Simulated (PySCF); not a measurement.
## Single-point calculation, with input and output: I$_{2}$

- system: I$_{2}$ (iodine), SMILES II
- method: CAM-B3LYP/def2-TZVPP, RKS, core potentials def2-svp (PySCF 2.14.0)

The geometry comes from this level: GFN2-xTB.

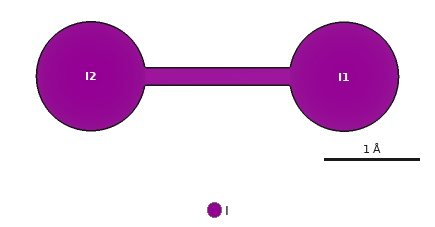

Figure 1. The input geometry (ball-and-stick view, seen on its broad side; atoms are numbered from 1 in the order of the input). Bond lengths as drawn: I–I 2.67 Å.

Key numbers

- outcome: converged
- total energy: −595.439461 hartree
- basis functions: 100
- HOMO: −8.57 eV
- LUMO: −2.61 eV
- dipole moment: 0.00 D
- hardware: 1 thread of Intel Xeon @ 2.50GHz (Skylake/Cascade Lake), 32 GiB of memory available, shared host
- wall time: 42 s
- peak memory: 0.48 GiB

Input (run.py)
```python
from pyscf import gto, dft

mol = gto.M(
    atom='''
I      0.000000     0.000000     0.000000
I      0.000000     0.000000     5.036139
''',
    unit='bohr',
    ecp={'I': 'def2-svp'},
    max_memory=1860,
    charge=0,
    verbose=3,
    basis='def2-tzvpp',
)

calc0 = dft.RKS(mol, xc='cam-b3lyp')
calc0.conv_tol = 1e-10
calc0.grids.level = 5
calc0.kernel()
if not calc0.converged:
    calc0 = calc0.newton().run(calc0.mo_coeff, calc0.mo_occ)

energy = calc0.e_tot
print(f'total energy: {energy:.8f} hartree')
```

Run as:
```bash
OMP_NUM_THREADS=1 python run.py
```

What the program printed
```
converged SCF energy = -595.439460862301
total energy: -595.43946086 hartree
```

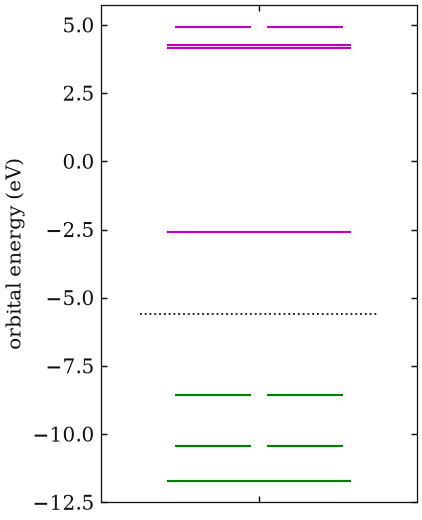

Figure 2. Orbital energies near the frontier; the dotted line parts filled from empty levels, and levels within 0.02 eV of each other stand side by side. Highest filled −8.57 eV, lowest empty −2.61 eV, 5.96 eV apart.
